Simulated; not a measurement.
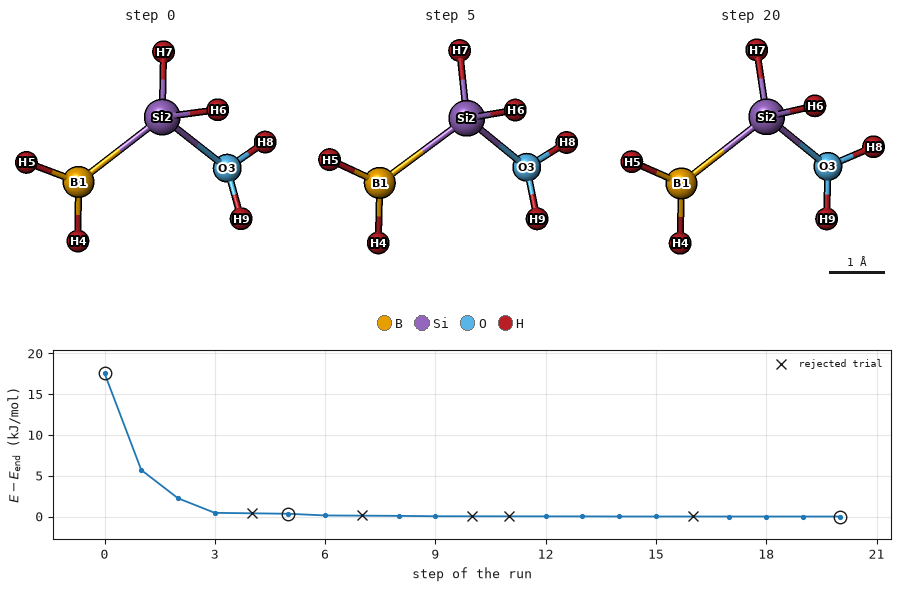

Frames of a relaxation of BSiH6O (charge +1), marked on the history of the run. The picture is a ball-and-stick view, seen at a tilt.

All numbers below come from an electronic-structure code, RKS PBE0-D4/def2-TZVP.

The input:
```yaml
crystal:
  periodic: [false, false, false]
  atoms:
    - {symbol: B, position_ang: [-1.118450, 0.718420, -1.070410]}
    - {symbol: Si, position_ang: [0.520990, 0.585440, -0.021630]}
    - {symbol: O, position_ang: [0.432240, -1.227170, 0.796830]}
    - {symbol: H, position_ang: [-1.980290, -0.066280, -0.991510]}
    - {symbol: H, position_ang: [-1.272300, 1.609270, -1.807520]}
    - {symbol: H, position_ang: [0.700950, 1.294780, 1.248090]}
    - {symbol: H, position_ang: [1.837540, 0.275720, -0.578200]}
    - {symbol: H, position_ang: [1.227370, -1.656680, 1.144140]}
    - {symbol: H, position_ang: [-0.348070, -1.533510, 1.280210]}
basis:
  gaussian: {orbitals: def2-TZVP}
total_charge: 1
hamiltonian: {xc: pbe0, dispersion: d4}
relax: {f_tol: 0.005, max_steps: 200}
```

Command:
```bash
dft run in.yaml --threads 2 --pin off --events-out ev --progress --plain --max-ram 4352MiB
```

**Describe the path.**

H9 moves most after the best rigid fit: 0.31 Å. By element the largest moves are H 0.31 Å, Si 0.12 Å, B 0.06 Å, O 0.06 Å. Near-neighbour distances that change, for instance: Si2–O3 1.991 → 1.849 Å, B1–Si2 1.951 → 2.002 Å, B1–H4 1.168 → 1.192 Å, Si2–H7 1.463 → 1.476 Å. Among the angles between lasting bonds that change: O3–Si2–H7 90.2° → 98.5°, O3–Si2–H6 95.2° → 101.4°, B1–Si2–H7 124.5° → 118.7°. Among other motions, groups turn about Si2–O3 by about 20°. After 15 accepted moves (20 points after the start) the energy has fallen by 17.6 kJ/mol. The largest force component goes from 1.4 to 0.0019 eV/Å. The line search rejected the trial steps at points 4, 7, 10, 11, 16 of the run, counted from 0. The forces were under the threshold at step 12 (counted from 0), but the run went on from there. From step 0 to 5: Si2 moves most (0.12 Å), energy −17.2 kJ/mol. From step 5 to 20: H9 moves most (0.24 Å), energy −0.34 kJ/mol.

```json
{"step": "0", "E − E(0), kJ/mol": "0.00", "largest force component, eV/Å": "1.4177", "note": ""}
{"step": "1", "E − E(0), kJ/mol": "-11.88", "largest force component, eV/Å": "0.8219", "note": ""}
{"step": "2", "E − E(0), kJ/mol": "-15.35", "largest force component, eV/Å": "0.4756", "note": ""}
{"step": "3", "E − E(0), kJ/mol": "-17.13", "largest force component, eV/Å": "0.0415", "note": ""}
{"step": "4", "E − E(0), kJ/mol": "-17.12", "largest force component, eV/Å": "0.2934", "note": "rejected"}
{"step": "5", "E − E(0), kJ/mol": "-17.25", "largest force component, eV/Å": "0.0345", "note": ""}
{"step": "6", "E − E(0), kJ/mol": "-17.45", "largest force component, eV/Å": "0.0669", "note": ""}
{"step": "7", "E − E(0), kJ/mol": "-17.39", "largest force component, eV/Å": "0.0847", "note": "rejected"}
{"step": "8", "E − E(0), kJ/mol": "-17.50", "largest force component, eV/Å": "0.0114", "note": ""}
{"step": "9", "E − E(0), kJ/mol": "-17.55", "largest force component, eV/Å": "0.0086", "note": ""}
{"step": "10", "E − E(0), kJ/mol": "-17.51", "largest force component, eV/Å": "0.2038", "note": "rejected"}
{"step": "11", "E − E(0), kJ/mol": "-17.47", "largest force component, eV/Å": "0.1036", "note": "rejected"}
{"step": "12", "E − E(0), kJ/mol": "-17.56", "largest force component, eV/Å": "0.0035", "note": ""}
{"step": "13", "E − E(0), kJ/mol": "-17.57", "largest force component, eV/Å": "0.0972", "note": ""}
{"step": "14", "E − E(0), kJ/mol": "-17.58", "largest force component, eV/Å": "0.0243", "note": ""}
{"step": "15", "E − E(0), kJ/mol": "-17.58", "largest force component, eV/Å": "0.0217", "note": ""}
{"step": "16", "E − E(0), kJ/mol": "-17.58", "largest force component, eV/Å": "0.0153", "note": "rejected"}
{"step": "17", "E − E(0), kJ/mol": "-17.58", "largest force component, eV/Å": "0.0029", "note": ""}
{"step": "18", "E − E(0), kJ/mol": "-17.58", "largest force component, eV/Å": "0.0043", "note": ""}
{"step": "19", "E − E(0), kJ/mol": "-17.58", "largest force component, eV/Å": "0.0062", "note": ""}
{"step": "20", "E − E(0), kJ/mol": "-17.58", "largest force component, eV/Å": "0.0019", "note": ""}
```

The PBE0-D4/def2-TZVP relaxation behind this (9 atoms in its input) took 42 s of wall time on 2 threads of Arm Neoverse V2. The host was shared with other jobs. The program was a development build.
